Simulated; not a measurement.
System: TiSi$_{3}$O$_{8}$.

```cif
data_structure
_symmetry_space_group_name_H-M 'P 1'
_symmetry_Int_Tables_number 1
_cell_length_a 6.0114
_cell_length_b 6.1154
_cell_length_c 5.5039
_cell_angle_alpha 90.000
_cell_angle_beta 90.000
_cell_angle_gamma 90.000
_cell_volume 202.34
loop_
_atom_site_label
_atom_site_type_symbol
_atom_site_fract_x
_atom_site_fract_y
_atom_site_fract_z
_atom_site_occupancy
Si1 Si 0.00000 0.50000 0.25592 1
Si2 Si 0.50000 0.00000 0.25592 1
Ti1 Ti 0.00000 0.00000 0.00000 1
Ti2 Ti 0.50000 0.50000 0.00000 1
O1 O 0.20094 0.00000 0.26797 1
O2 O 0.70094 0.50000 0.26797 1
O3 O 0.29906 0.50000 0.26797 1
O4 O 0.79906 0.00000 0.26797 1
O5 O 0.00000 0.31846 0.00000 1
O6 O 0.50000 0.81846 0.00000 1
O7 O 0.00000 0.68154 0.00000 1
O8 O 0.50000 0.18154 0.00000 1
Si3 Si 0.00000 0.50000 0.74408 1
Si4 Si 0.50000 0.00000 0.74408 1
Si5 Si 0.00000 0.00000 0.50000 1
Si6 Si 0.50000 0.50000 0.50000 1
O9 O 0.20094 0.00000 0.73203 1
O10 O 0.70094 0.50000 0.73203 1
O11 O 0.29906 0.50000 0.73203 1
O12 O 0.79906 0.00000 0.73203 1
O13 O 0.00000 0.30549 0.50000 1
O14 O 0.50000 0.80549 0.50000 1
O15 O 0.00000 0.69451 0.50000 1
O16 O 0.50000 0.19451 0.50000 1
```

Space group Cmmm; a cell that goes back to a database of computed crystals (as listed there, or changed since), not necessarily the ambient phase; started from the rutile host prototype, which need not be the ambient phase; computed pressure about −2 GPa in this cell; computed without spin polarisation.

Computed with DFT, PBE0, plane waves, PAW.

> What will maps of the valence pseudo-density and electron localisation function show?

Si–O (1.76 Å): the density is about 0.96 e/Å³ at the midpoint; the ELF peaks at about 0.85 between the atoms.
Si–O (1.87 Å): ρ at the midpoint is about 0.75 e/Å³; the ELF peaks at about 0.85 between the atoms.
Ti–O (1.95 Å): ρ at the midpoint is about 0.73 e/Å³; the ELF peaks at about 0.85 in the valence shell of O, 0.6 Å from its nucleus, and is about 0.20 at the midpoint (no shared electron pair shows on this line).

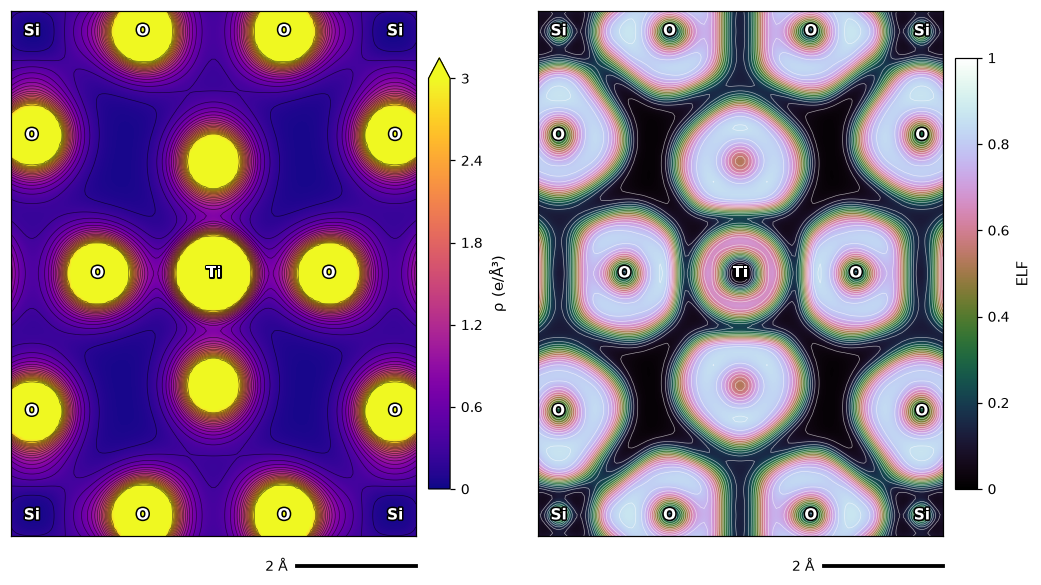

Computed valence pseudo-density and electron localisation function on the (101) plane of the conventional cell, in this order. Atoms just off the plane (O, 0.3 Å away) can leave unmarked features too.

The density is the valence pseudo-density of a PAW calculation; it isn't the true density close to the nuclei.

Cost: the PBE0 single point behind this (12 atoms in its input) took 69 s on one NVIDIA H100 GPU, with 2 threads of AMD EPYC 7R13 (Zen 3). The machine was shared with other jobs. The program was a development build.
